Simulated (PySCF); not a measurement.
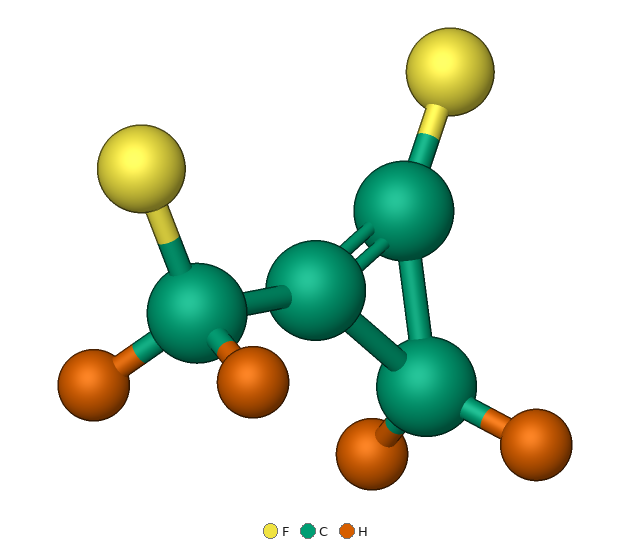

(Drawn from a calculation with PySCF.)

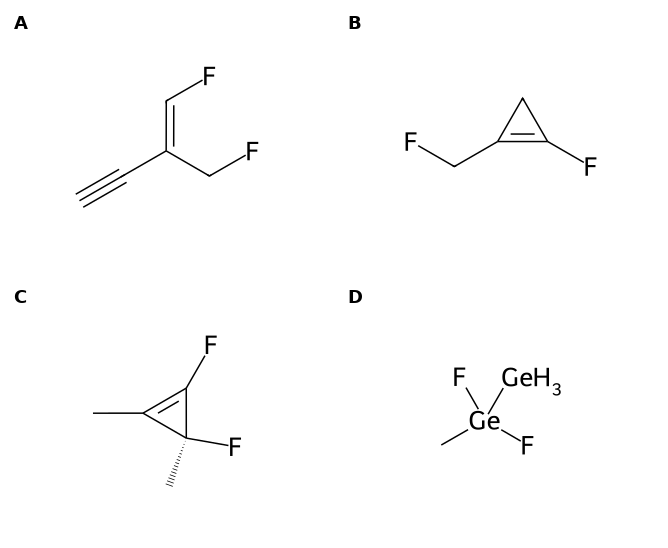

> Which structural formula matches the 3D model?

B, `FCC1=C(F)C1`.

Time and hardware: 4 timed runs behind this (inputs of 10 to 13 atoms) took 23 s to 2.7 min of wall time each, on one thread of Arm Neoverse V1 or Arm Neoverse V2. The hosts were shared with other jobs.
